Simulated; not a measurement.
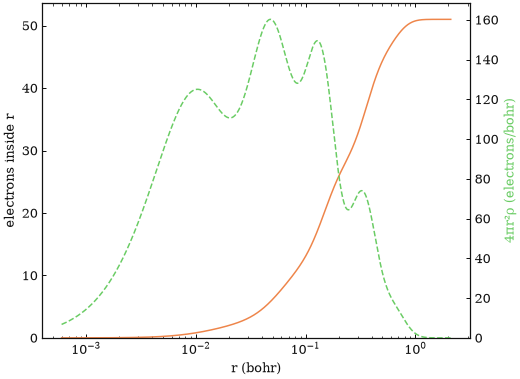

The polonium ion Po³³⁺; electrons: [Kr] 4d10 5s2 5p3 (open shells shared over both j by 2j + 1). The calculation used the in-house radial solver at this level: Dirac Kohn-Sham, BLYP, spin-unpolarised, spherical densities, finite nucleus.

```
Z 84
configuration [Kr] 4d10 5s2 5p3 6s0 4f0
relativity Dirac
functional b88,lyp
spin unpolarised
j_filling average
nucleus finite rms 5.5628 fm
c 137.035999084
```

The plot shows the number of electrons inside radius r (solid) and the radial density 4πr²ρ (dashed).

Describe it and give its main numbers.

Answer. The count levels off at 51 electrons. Half of them lie within 0.196 bohr, 90 % within 0.557 bohr and 99 % within 0.918 bohr. The radial density has minima at 0.0205, 0.0845 and 0.245 bohr, where the count stands at 2.0, 11.0 and 29.0; these part the shells that the density resolves.

Run time: the run behind this took 0.11 s of wall time on one thread (processor not recorded).
